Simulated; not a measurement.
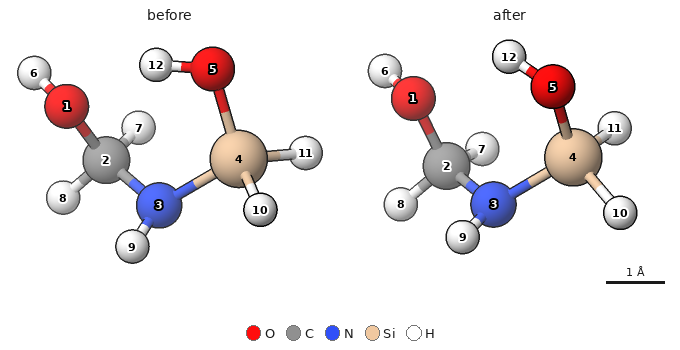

The structure of CH7NO2Si before (left) and after (right) a relaxation, at one scale.

Style: ball-and-stick. Shown at a tilt.

The start comes from PBE-D4/def2-SVP.

Level of theory: RKS PBE0-D4/def2-TZVP. (force threshold 0.005 eV/Å; at most 150 steps)

Describe what moved and what it gained.

The atom that moves furthest after the best rigid fit is H11 (0.73 Å). Largest moves by element: H 0.73 Å, O 0.71 Å, N 0.17 Å, C 0.12 Å, Si 0.10 Å. Some distances before and after: N3–Si4 1.769 → 1.729 Å, Si4–O5 1.676 → 1.644 Å, Si4–H10 1.506 → 1.479 Å, O5–H12 0.987 → 0.962 Å. Bond angles that change, for instance: O5–Si4–H10 115.1° → 105.9°, N3–Si4–H11 111.4° → 104.5°, N3–Si4–O5 108.5° → 114.3°. Among other motions, groups turn about Si4–O5 by about 50°, N3–Si4 by about 35°. The energy falls by 2.68 kcal/mol in 24 accepted moves (27 points after the start). The largest force component goes from 0.87 to 0.0026 eV/Å. The line search rejected the trial steps at points 3, 18, 20 of the run, counted from 0. Cost: 70 s on 4 threads of Arm Neoverse V2, with other jobs on the host.
